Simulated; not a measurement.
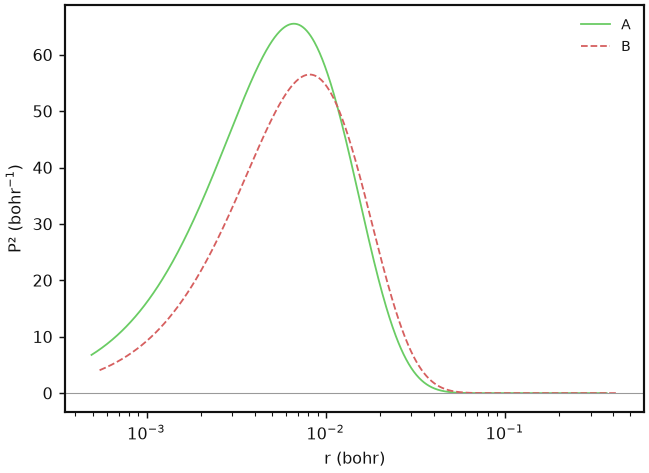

Two nuclei with the same 5 electrons, [He] 2s2 2p1 (high spin), were computed: No⁹⁷⁺; U⁸⁷⁺. Theory: scalar-relativistic Kohn-Sham, LDA (Slater exchange, Perdew-Wang correlation), spin-polarised, spherical densities, finite nucleus (computed with the in-house radial solver).

The plot shows P² of the 1s up orbital in both runs (large components where relativistic).

**Assign A and B.**

A is No⁹⁷⁺ (⟨r⟩ = 0.0116 bohr, eigenvalue −163.8 keV); B is U⁸⁷⁺ (⟨r⟩ = 0.0136 bohr, eigenvalue −127.5 keV). The larger nuclear charge pulls the orbital in.

Two timed runs behind this took 0.08 s of wall time each, on one thread (processor not recorded).
